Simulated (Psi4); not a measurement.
**Run report: ZnH2O, optimise calculation**

System: ZnH2O.
Method: wB97X-D/STO-3G, RKS (Psi4 1.11).

The run did not end well. The atoms were displaced at random from an optimised geometry.

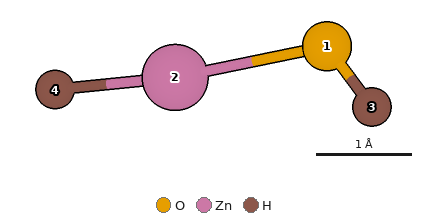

Fig. 1: The structure (ball-and-stick view, seen at a tilt; atoms are numbered from 1 in the order of the input). Sticks mark near contacts.

### Input (run.py)
```python
import psi4

psi4.set_memory('1600 MB')
psi4.set_num_threads(1)
psi4.core.set_output_file('psi4.out', False)

with open('h2ozn.xyz') as f:
    atoms = ''.join(f.readlines()[2:])
molecule = psi4.geometry('0 1\n' + atoms + '')

psi4.set_options({
    'geom_maxiter': 60,
})

e_tot, wfn = psi4.optimize('wb97x-d/STO-3G', return_wfn=True)
print(f'total energy {e_tot:.8f} hartree = {e_tot * 27.211386:.5f} eV')
print(molecule.to_string(dtype='xyz', units='Angstrom'))
```

### File h2ozn.xyz
```
4
H2OZn
O      0.301827    -1.046418     0.568254
Zn     0.054212     0.647605    -0.164940
H     -0.281629    -1.658819     0.469639
H      0.014324     2.026199    -0.762339
```

Hardware: 1 thread of Intel Xeon (Sapphire Rapids), 64 GiB of memory available, shared host.

Launched with:
```bash
python run.py
```

### What the program printed
```
gradient() will perform analytic gradient computation.

   => Loading Basis Set <=

    Name: STO-3G
    Role: ORBITAL
    Keyword: BASIS

   => WB97X-D: Empirical Dispersion <=

    Chai and Head-Gordon Dispersion Correction

        s6 =       1.000000

         ---------------------------------------------------------
                                   SCF
                              RKS Reference
                        1 Threads,   1525 MiB Core
         ---------------------------------------------------------

  ==> Geometry <==

    Molecular point group: c1
    Full point group: C1

    Geometry (in Angstrom), charge = 0, multiplicity = 1:

       Center              X                  Y                   Z               Mass
    ------------   -----------------  -----------------  -----------------  -----------------
         O            0.203901007889    -1.351931910354     0.589614692251    15.994914619570
         ZN          -0.043713992111     0.342091089646    -0.143579307749    63.929142010000
         H           -0.379554992111    -1.964332910354     0.490999692251     1.007825032230
         H           -0.083601992111     1.720685089646    -0.740978307749     1.007825032230

  Running in c1 symmetry.

  Rotational constants: A =     33.65764  B =      0.32602  C =      0.32296 [cm^-1]
  Rotational constants: A = 1009030.59859  B =   9773.96865  C =   9682.04981 [MHz]
  Nuclear repulsion =   91.693524931790691

  Charge       = 0
  Multiplicity = 1
  Electrons    = 40
  Nalpha       = 20
  Nbeta        = 20

  ==> Algorithm <==

  SCF Algorithm Type is DF.
  DIIS enabled.
  MOM disabled.
  Fractional occupation disabled.
  Guess Type is SAD.
  Energy threshold   = 1.00e-08
  Density threshold  = 1.00e-08
  Integral threshold = 1.00e-12

  ==> Primary Basis <==

  Basis Set: STO-3G
    Blend: STO-3G
    Number of shells: 13
    Number of basis functions: 25
    Number of Cartesian functions: 26
    Spherical Harmonics?: true
    Max angular momentum: 2

  ==> DFT Potential <==

   => LibXC <=

    Version 7.1.2

   => Composite Functional: WB97X-D <=

    wB97X-D Hyb-GGA Exchange-Correlation Functional

    Deriv               =              1
    GGA                 =           TRUE
    Meta                =          FALSE

    Exchange Hybrid     =           TRUE
    MP2 Hybrid          =          FALSE

   => Exchange-Correlation Functionals <=

    1.0000   wB97X-D range-separated functional

   => Exact (HF) Exchange <=

    0.7780            HF,LR [omega = 0.2000]
    0.2220               HF

   => LibXC Density Thresholds  <==

    XC_HYB_GGA_XC_WB97X_D:  1.00E-14

   => Molecular Quadrature <=

    Radial Scheme          =       TREUTLER
    Pruning Scheme         =           NONE
    Nuclear Scheme         =       TREUTLER

    Blocking Scheme        =         OCTREE
    BS radius alpha        =              1
    Pruning alpha          =              1
    Radial Points          =             75
    Spherical Points       =            302
    Total Points           =          85077
    Total Blocks           =            700
    Max Points             =            256
    Max Functions          =             24
    Weights Tolerance      =       1.00E-15

   => Loading Basis Set <=

    Name: (STO-3G AUX)
    Role: JKFIT
    Keyword: DF_BASIS_SCF

  ==> Integral Setup <==

  DFHelper Memory: AOs need 0.006 GiB; user supplied 1.072 GiB.
  SCF_SUBTYPE=INCORE selected. In-core MEM_DF algorithm will be used.
  Using in-core AOs.

  ==> MemDFJK: Density-Fitted J/K Matrices <==

    J tasked:                   Yes
    K tasked:                   Yes
    wK tasked:                  Yes
    Omega:                2.000E-01
    Memory [MiB]:              1097
    Algorithm:                 Core
    Schwarz Cutoff:           1E-12
    Mask sparsity (%):       1.6000
    Fitting Condition:        1E-10

   => Auxiliary Basis Set <=

  Basis Set: (STO-3G AUX)
    Blend: DEF2-UNIVERSAL-JKFIT
    Number of shells: 95
    Number of basis functions: 377
    Number of Cartesian functions: 510
    Spherical Harmonics?: true
    Max angular momentum: 6

  Cached 100.0% of DFT collocation blocks in 0.046 [GiB].

  Minimum eigenvalue in the overlap matrix is 2.8696772123E-01.
  Reciprocal condition number of the overlap matrix is 1.4816104975E-01.
    Using symmetric orthogonalization.

  ==> Pre-Iterations <==

  SCF Guess: Superposition of Atomic Densities via on-the-fly atomic UHF (no occupation information).

   -------------------------
    Irrep   Nso     Nmo
   -------------------------
     A         25      25
   -------------------------
    Total      25      25
   -------------------------

  ==> Iterations <==

                           Total Energy        Delta E     RMS |[F,P]|

   @DF-RKS iter SAD: -1831.83829343674779   -1.83184e+03   0.00000e+00
   @DF-RKS iter   1: -1832.37646146014777   -5.38168e-01   4.54453e-02 DIIS/ADIIS
   @DF-RKS iter   2: -1804.36525387352049    2.80112e+01   6.00834e-02 DIIS/ADIIS
   @DF-RKS iter   3: -1832.91774069542043   -2.85525e+01   3.17548e-02 DIIS/ADIIS
   @DF-RKS iter   4: -1830.18299893603034    2.73474e+00   9.20981e-02 DIIS/ADIIS
   @DF-RKS iter   5: -1830.24890099362619   -6.59021e-02   9.51156e-02 DIIS/ADIIS
   @DF-RKS iter   6: -1833.76058839383541   -3.51169e+00   1.47474e-02 DIIS/ADIIS
   @DF-RKS iter   7: -1833.78097659242030   -2.03882e-02   1.52720e-02 DIIS/ADIIS
   @DF-RKS iter   8: -1833.80866349707571   -2.76869e-02   1.27905e-02 DIIS/ADIIS
   @DF-RKS iter   9: -1833.85621927390207   -4.75558e-02   6.87662e-03 DIIS/ADIIS
[... 81 lines of further cycles ...]
   @DF-RKS iter  91: -1833.87503605377469    2.20552e-11   1.42772e-07 DIIS
   @DF-RKS iter  92: -1833.87503605348479    2.89901e-10   1.38101e-07 DIIS
   @DF-RKS iter  93: -1833.87503605345432    3.04681e-11   1.39103e-07 DIIS
   @DF-RKS iter  94: -1833.87503605337861    7.57154e-11   1.37843e-07 DIIS
   @DF-RKS iter  95: -1833.87503605337315    5.45697e-12   1.40580e-07 DIIS
   @DF-RKS iter  96: -1833.87503605342431   -5.11591e-11   1.35475e-07 DIIS
   @DF-RKS iter  97: -1833.87503605341476    9.54969e-12   1.33434e-07 DIIS
   @DF-RKS iter  98: -1833.87503605341294    1.81899e-12   1.31348e-07 DIIS
   @DF-RKS iter  99: -1833.87503605339703    1.59162e-11   1.25272e-07 DIIS
   @DF-RKS iter 100: -1833.87503605336155    3.54703e-11   1.20145e-07 DIIS

PsiException: Could not converge SCF iterations in 100 iterations.

  Failed to converge.
```

### Standard output
```
Some dependencies such as QCElemental have not yet finished migration to pydantic v2. If issues are encountered please downgrade pydantic or upgrade QCElemental as appropriate
Traceback (most recent call last):
  [frames left out]
psi4.driver.p4util.exceptions.SCFConvergenceError: Could not converge SCF iterations in 100 iterations.
```

### What the run reported

| quantity | value |
| --- | --- |
| outcome | not converged |
| wall time | 11 s |
| peak memory | 0.28 GiB |

The run did not converge: “psi4.driver.p4util.exceptions.SCFConvergenceError: Could not converge SCF iterations in 100 iterations.” Its last values are not results.
